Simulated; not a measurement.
## Run report: Zr₂O, geometry relaxation (part 1 of 2)

Zr₂O (Fd-3m, 6 atoms in the cell), computed with DFT PBE, scalar-relativistic, plane waves, PAW, no spin polarisation.

The structure was made by swapping elements on the sites of another compound; it need not be a known phase. It belongs to a series of runs on one base structure; here: cubic Laves (C15) type (Fd-3m, No. 227).

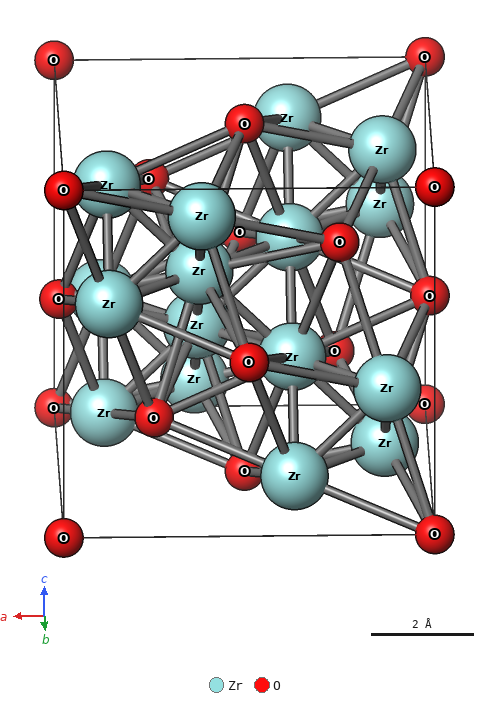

**Figure 1.** The starting structure (ball-and-stick view of the cell 4 times as large as that of the calculation, set on its symmetry axes, seen at an oblique angle).

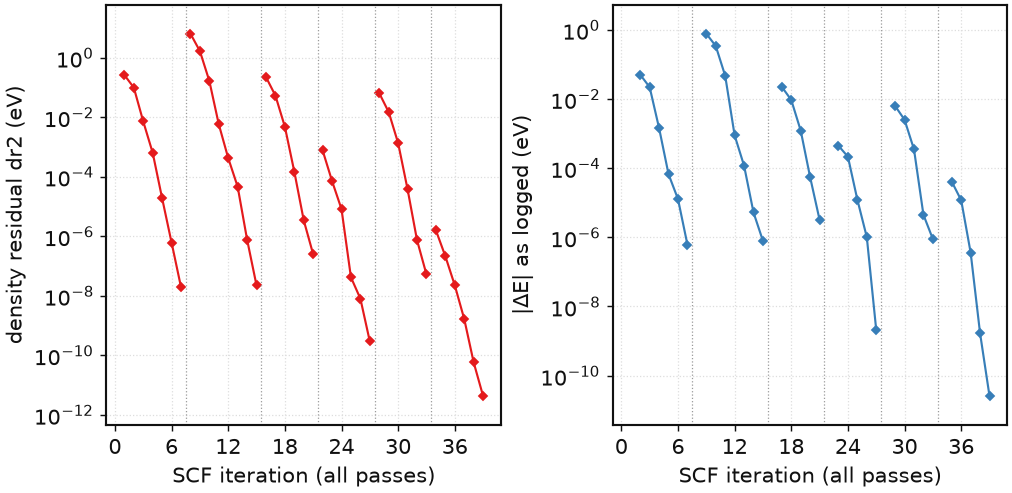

**Figure 2.** Convergence of the self-consistent field: density residual dr2 and size of the energy change against the SCF iteration. The dotted lines part the SCF passes of the relaxation: geometry steps, rejected trials and re-solves on a re-selected basis. The 6 passes take 6 to 8 iterations each, 39 in all.

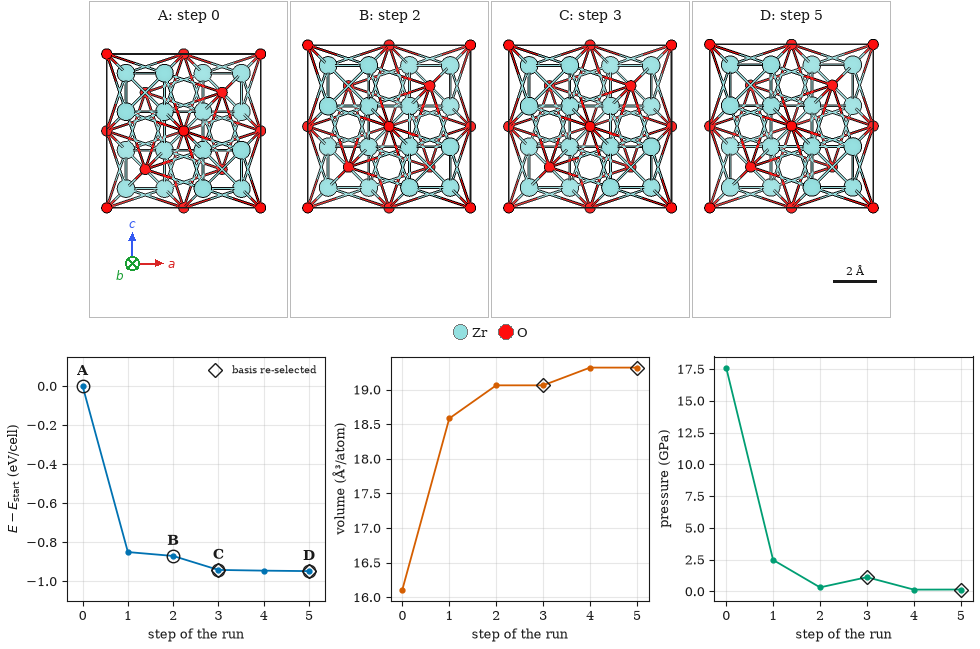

**Figure 3.** Frames of the relaxation (ball-and-stick view of the cell 4 times as large as that of the calculation, set on its symmetry axes, along the b axis) above the curves, on which the letters mark them (the first geometry is step 0 here and step 1 in the log).

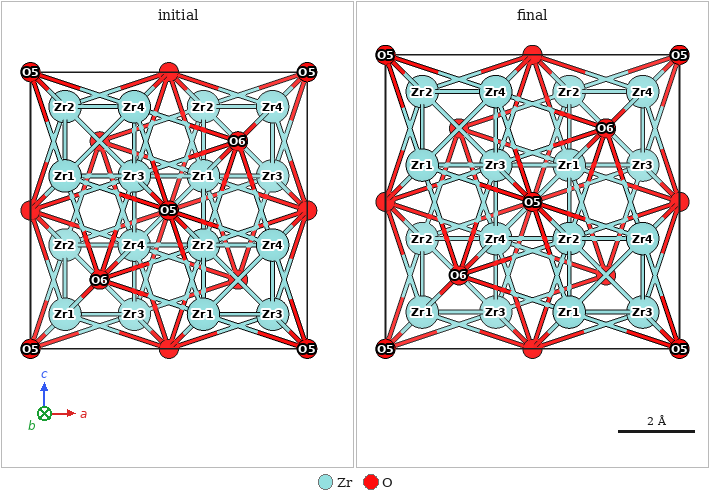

**Figure 4.** Before (left) and after (right) the relaxation, at one scale (ball-and-stick view of the cell 4 times as large as that of the calculation, set on its symmetry axes, along the b axis). Over 3 geometry steps the energy falls by 0.945 eV per cell of the calculation. All forces vanish by symmetry, so only the cell relaxes. The pressure goes from 17.61 to 0.15 GPa. 1 further SCF at an unchanged geometry re-selected the plane-wave basis for the new cell. No atom moves by more than 0.005 Å relative to the cell. The drawn cell changes as follows: a = b = c 7.285 → 7.740 Å (+6.2 %); the volume changes by +19.9 %. Among the contacts that change: Zr1–O5 3.020 → 3.209 Å, Zr1–Zr2 2.576 → 2.736 Å. The space group stays Fd-3m (No. 227). The energy change given includes the shifts at the re-selections in mid-walk, which come without any move. A last SCF at the same geometry on a re-selected plane-wave basis shifts the energy by −2.4 meV per cell of the calculation. (Atoms are counted from 1 in the order of the input.)

The input that produced these results follows, with the program's output.

Input
```yaml
crystal:
  lattice:
    - [0.0, 3.6426096365, 3.6426096365]
    - [3.6426096365, 0.0, 3.6426096365]
    - [3.6426096365, 3.6426096365, 0.0]
  atoms:
    - { symbol: Zr, position: [0.625, 0.625, 0.625] }
    - { symbol: Zr, position: [0.125, 0.625, 0.625] }
    - { symbol: Zr, position: [0.625, 0.625, 0.125] }
    - { symbol: Zr, position: [0.625, 0.125, 0.625] }
    - { symbol: O, position: [0.0, 0.0, 0.0] }
    - { symbol: O, position: [0.25, 0.25, 0.25] }
basis:
  ecutwfc: 420
kpoints:
  mp_grid: { grid: [4, 4, 4] }
hamiltonian:
  xc: pbe
scf:
  occupations: { method: gaussian, width: 0.1 }
  lower_state_search: "off"
output:
  forces: true
  stress: true
  eigenvalues: true
relax:
  adjacent_minimum: "off"
  f_tol: 0.04
  max_steps: 70
  cell: { stress_tol: 0.4 }
```

Command:
```bash
dft run input.yaml --threads 1 --pin off --max-ram 2560MiB --backend cpu --events-out ev --progress --plain --runs-dir out
```

Log
```
Engine: dft, aarch64-unknown-linux-gnu
Pseudopotentials: kind: paw
Pseudopotential: Zr, paw, valence charge 12, recommended cutoff 420 eV (normal), Zr.paw
Pseudopotential: O, paw, valence charge 6, recommended cutoff 420 eV (normal), O.paw
Functional definition: PBE
  parameter kappa = 0.804
  parameter beta = 0.06672455060314922
  exchange = pbe_x(kappa = kappa, mu = beta*pi^2/3)
  correlation = pbe_c(beta = beta)
Crystal: 6 atoms, lattice volume = 96.665 Å³
Basis set: ecut = 420 eV, 1917 PW (Γ), exchange–correlation on 72×72×72 points (8 copies of the dense FFT grid, shifted against one another)
Bands: 36, of which v1, the nominal top of the filled ones, is band 30 counted from 1 (29 counted from 0)
Symmetry: 48 space group operations
Space group: Fd-3m (ITA 227), of the structure as read, at distance tolerance 4.6e-5 Å
k-points: 8 of 64
Non-local potential: Zr, projectors of the file, l = 0: 3, l = 1: 2, l = 2: 2, l = 3: 2
Non-local potential: O, projectors of the file, l = 0: 2, l = 1: 2, l = 2: 1
PAW form: soft (Blöchl's): semilocal exchange-correlation on the pseudo side does not see the compensation charge
PAW one-centre angular grid: Zr, 590 points (default); XC on 64 Gauss nodes
PAW one-centre angular grid: O, 110 points (default); XC on 64 Gauss nodes
Initial density: superposition of atomic densities (neutral atoms: chi_scale 0, normalization atom), corrected by the library's trained network
Initial wavefunctions: pseudopotential atomic-orbital guess
Functional: x = pbe(κ = 0.804, μ = 0.2195149727645171), c = pbe(β = 0.06672455060314922)
SCF iter   1: F=—  HF=-17859.670431 eV  |F-HF|=—  |Δ(HF+E_count)|=         —  Δρ=1.58e-2  dr2=2.60e-1  ethr=1.77e-3  ⟨swp⟩=4.8  Hψ=1122  notcnv=0
preconditioner: auto → Kerker (q_TF=auto, 2.520 Å⁻¹)  [metal: Δε(μ)=0.067 eV  Ē_g=6.116 eV  σ=0.100 eV  W_gap=0.36  n_scr=26 (ndim 8)  ℏωp=20.0 eV  f_vac=0.000  D(μ)=6.73/eV (n_scr^D=64)]
SCF iter   2: F=—  HF=-17859.620327 eV  |F-HF|=—  |Δ(HF+E_count)|=   5.01e-2  Δρ=8.48e-3  dr2=9.81e-2  ethr=4.33e-4  ⟨swp⟩=1.4  Hψ=355  notcnv=0
SCF iter   3: F=—  HF=-17859.598484 eV  |F-HF|=—  |Δ(HF+E_count)|=   2.18e-2  Δρ=1.86e-3  dr2=7.12e-3  ethr=1.63e-4  ⟨swp⟩=2.4  Hψ=423  notcnv=0
SCF iter   4: F=—  HF=-17859.597062 eV  |F-HF|=—  |Δ(HF+E_count)|=   1.42e-3  Δρ=5.94e-4  dr2=6.31e-4  ethr=1.19e-5  ⟨swp⟩=2.5  Hψ=451  notcnv=0  defer=1
SCF iter   5: F=—  HF=-17859.596996 eV  |F-HF|=—  |Δ(HF+E_count)|=   6.63e-5  Δρ=1.27e-4  dr2=1.87e-5  ethr=1.05e-6  ⟨swp⟩=2.2  Hψ=386  notcnv=0  defer=3
SCF iter   6: F=—  HF=-17859.597009 eV  |F-HF|=—  |Δ(HF+E_count)|=   1.27e-5  Δρ=2.79e-5  dr2=6.07e-7  ethr=3.11e-8  ⟨swp⟩=2.0  Hψ=384  notcnv=0  defer=9
SCF iter   7: F=-17859.597009 eV  HF=-17859.597009 eV  |F-HF|=1.88e-8  |Δ(HF+E_count)|=   6.13e-7  Δρ=5.26e-6  dr2=1.94e-8  ethr=1.67e-10  ⟨swp⟩=8.6  Hψ=1207  notcnv=0
SCF 1 converged in 7 iterations: F = -17859.597009 eV  dr2 = 1.94e-8
  greatest PAW one-centre occupation: 0.996 electrons in one spin orbital (limit 2), on the Zr atom at site 3 (counted from 0), in its partial waves of l = 0
relax step   1: F+E_penalty+E_count = -17859.59700919 eV  Δ(F+E_penalty+E_count) = +0.000e0 eV  max|allowed force component| = 2.159e-17 eV/Å  Δτ_max = 0.0000 Å  P = +17.611 GPa  Ω = 96.665 Å³  (7 SCF iters, dr2 threshold 1.00e-7 eV, accepted)
Crystal: 6 atoms, lattice volume = 111.502 Å³
Basis set: ecut = 420 eV, 2133 PW (Γ), exchange–correlation on 72×72×72 points (8 copies of the dense FFT grid, shifted against one another)
Initial density: handed on by an earlier stage of this run
Initial wavefunctions: those handed on with the density
SCF iter   1: F=—  HF=-17861.597571 eV  |F-HF|=—  |Δ(HF+E_count)|=         —  Δρ=5.30e-2  dr2=6.35e0  ethr=3.10e-3  ⟨swp⟩=5.4  Hψ=950  notcnv=0
preconditioner: auto → Kerker (q_TF=auto, 2.461 Å⁻¹)  [metal: Δε(μ)=0.066 eV  Ē_g=6.095 eV  σ=0.100 eV  W_gap=0.36  n_scr=26 (ndim 8)  ℏωp=18.6 eV  f_vac=0.000  D(μ)=6.74/eV (n_scr^D=64)]
SCF iter   2: F=—  HF=-17860.830188 eV  |F-HF|=—  |Δ(HF+E_count)|=   7.67e-1  Δρ=2.04e-2  dr2=1.65e0  ethr=3.10e-3  ⟨swp⟩=2.0  Hψ=423  notcnv=0  defer=4
SCF iter   3: F=—  HF=-17860.492606 eV  |F-HF|=—  |Δ(HF+E_count)|=   3.38e-1  Δρ=6.74e-3  dr2=1.64e-1  ethr=2.74e-3  ⟨swp⟩=2.0  Hψ=378  notcnv=0  defer=4
SCF iter   4: F=—  HF=-17860.446027 eV  |F-HF|=—  |Δ(HF+E_count)|=   4.66e-2  Δρ=1.93e-3  dr2=5.74e-3  ethr=2.74e-4  ⟨swp⟩=2.0  Hψ=480  notcnv=0  defer=4
SCF iter   5: F=—  HF=-17860.446908 eV  |F-HF|=—  |Δ(HF+E_count)|=   8.81e-4  Δρ=5.37e-4  dr2=4.20e-4  ethr=9.57e-6  ⟨swp⟩=2.0  Hψ=370  notcnv=0  defer=4
SCF iter   6: F=—  HF=-17860.447025 eV  |F-HF|=—  |Δ(HF+E_count)|=   1.17e-4  Δρ=1.69e-4  dr2=4.58e-5  ethr=7.00e-7  ⟨swp⟩=2.0  Hψ=368  notcnv=0  defer=4
SCF iter   7: F=—  HF=-17860.447030 eV  |F-HF|=—  |Δ(HF+E_count)|=   5.20e-6  Δρ=2.70e-5  dr2=7.64e-7  ethr=7.63e-8  ⟨swp⟩=2.0  Hψ=342  notcnv=0  defer=4
SCF iter   8: F=-17860.447031 eV  HF=-17860.447031 eV  |F-HF|=1.90e-8  |Δ(HF+E_count)|=   7.83e-7  Δρ=4.79e-6  dr2=2.20e-8  ethr=1.00e-9  ⟨swp⟩=7.4  Hψ=1068  notcnv=0
SCF 2 converged in 8 iterations: F = -17860.447031 eV  dr2 = 2.20e-8
relax step   2: F+E_penalty+E_count = -17860.44703063 eV  Δ(F+E_penalty+E_count) = -8.500e-1 eV  max|allowed force component| = 5.551e-17 eV/Å  Δτ_max = 0.0000 Å  P = +2.479 GPa  Ω = 111.502 Å³  energy of the carried Pulay correction = -2.668e-2 eV  (8 SCF iters, dr2 threshold 6.00e-7 eV, accepted)
Crystal: 6 atoms, lattice volume = 114.374 Å³
Basis set: ecut = 420 eV, 2229 PW (Γ), exchange–correlation on 72×72×72 points (8 copies of the dense FFT grid, shifted against one another)
iter 1 solved again at ethr=3.62e-4 eV; its pass at ethr=3.10e-3 eV (dr2=2.17e-1 eV) is discarded
SCF iter   1: F=—  HF=-17860.499699 eV  |F-HF|=—  |Δ(HF+E_count)|=         —  Δρ=9.89e-3  dr2=2.21e-1  ethr=3.62e-4  ⟨swp⟩=1.0  Hψ=1280  notcnv=0
preconditioner: auto → Kerker (q_TF=auto, 2.450 Å⁻¹)  [metal: Δε(μ)=0.095 eV  Ē_g=5.516 eV  σ=0.100 eV  W_gap=0.41  n_scr=26 (ndim 8)  ℏωp=18.4 eV  f_vac=0.000  D(μ)=7.73/eV (n_scr^D=64)]
SCF iter   2: F=—  HF=-17860.477469 eV  |F-HF|=—  |Δ(HF+E_count)|=   2.22e-2  Δρ=3.77e-3  dr2=5.28e-2  ethr=3.62e-4  ⟨swp⟩=1.4  Hψ=294  notcnv=0
SCF iter   3: F=—  HF=-17860.468175 eV  |F-HF|=—  |Δ(HF+E_count)|=   9.29e-3  Δρ=1.03e-3  dr2=4.75e-3  ethr=8.80e-5  ⟨swp⟩=1.6  Hψ=316  notcnv=0
SCF iter   4: F=—  HF=-17860.466962 eV  |F-HF|=—  |Δ(HF+E_count)|=   1.21e-3  Δρ=3.33e-4  dr2=1.47e-4  ethr=7.92e-6  ⟨swp⟩=2.0  Hψ=374  notcnv=0
SCF iter   5: F=—  HF=-17860.467016 eV  |F-HF|=—  |Δ(HF+E_count)|=   5.41e-5  Δρ=5.95e-5  dr2=3.40e-6  ethr=2.46e-7  ⟨swp⟩=2.0  Hψ=407  notcnv=0
SCF iter   6: F=-17860.467020 eV  HF=-17860.467020 eV  |F-HF|=1.11e-7  |Δ(HF+E_count)|=   3.18e-6  Δρ=1.46e-5  dr2=2.45e-7  ethr=1.00e-9  ⟨swp⟩=5.9  Hψ=1212  notcnv=0
SCF 3 converged in 6 iterations: F = -17860.467020 eV  dr2 = 2.45e-7
  greatest PAW one-centre occupation: 0.996 electrons in one spin orbital (limit 2), on the Zr atom at site 1 (counted from 0), in its partial waves of l = 0
relax step   3: F+E_penalty+E_count = -17860.46701979 eV  Δ(F+E_penalty+E_count) = -1.999e-2 eV  max|allowed force component| = 4.472e-17 eV/Å  Δτ_max = 0.0000 Å  P = +0.318 GPa  Ω = 114.374 Å³  energy of the carried Pulay correction = -3.142e-2 eV  (6 SCF iters, dr2 threshold 6.00e-7 eV, accepted)
Basis set: ecut = 420 eV, 2229 PW (Γ), exchange–correlation on 80×80×80 points (8 copies of the dense FFT grid, shifted against one another)
Initial wavefunctions: pseudopotential atomic-orbital guess (no wavefunctions were taken with the density)
iter 1 solved again at ethr=1.37e-6 eV; its pass at ethr=3.10e-3 eV (dr2=8.20e-4 eV) is discarded
SCF iter   1: F=—  HF=-17860.537881 eV  |F-HF|=—  |Δ(HF+E_count)|=         —  Δρ=1.56e-3  dr2=7.61e-4  ethr=1.37e-6  ⟨swp⟩=2.8  Hψ=1763  notcnv=0
preconditioner: auto → Kerker (q_TF=auto, 2.450 Å⁻¹)  [metal: Δε(μ)=0.085 eV  Ē_g=5.429 eV  σ=0.100 eV  W_gap=0.40  n_scr=26 (ndim 8)  ℏωp=18.4 eV  f_vac=0.000  D(μ)=8.17/eV (n_scr^D=88)]
SCF iter   2: F=—  HF=-17860.538323 eV  |F-HF|=—  |Δ(HF+E_count)|=   4.42e-4  Δρ=6.81e-4  dr2=7.09e-5  ethr=1.27e-6  ⟨swp⟩=2.0  Hψ=374  notcnv=0
SCF iter   3: F=—  HF=-17860.538536 eV  |F-HF|=—  |Δ(HF+E_count)|=   2.13e-4  Δρ=1.60e-4  dr2=8.10e-6  ethr=1.18e-7  ⟨swp⟩=2.0  Hψ=386  notcnv=0
SCF iter   4: F=—  HF=-17860.538549 eV  |F-HF|=—  |Δ(HF+E_count)|=   1.22e-5  Δρ=8.53e-6  dr2=4.13e-8  ethr=1.35e-8  ⟨swp⟩=2.0  Hψ=386  notcnv=0
SCF iter   5: F=—  HF=-17860.538548 eV  |F-HF|=—  |Δ(HF+E_count)|=   1.01e-6  Δρ=1.92e-6  dr2=7.92e-9  ethr=6.88e-11  ⟨swp⟩=2.0  Hψ=401  notcnv=0
SCF iter   6: F=-17860.538548 eV  HF=-17860.538548 eV  |F-HF|=9.82e-11  |Δ(HF+E_count)|=   2.07e-9  Δρ=5.27e-7  dr2=2.89e-10  ethr=6.40e-12  ⟨swp⟩=5.0  Hψ=949  notcnv=0
SCF 4 converged in 6 iterations: F = -17860.538548 eV  dr2 = 2.89e-10
```

Cost: the PBE cell relaxation behind this (6 atoms in its input) took 13 s (wall time) on one thread of Arm Neoverse V1, with a peak memory of 0.37 GiB. The host was shared, and the program was a development build.
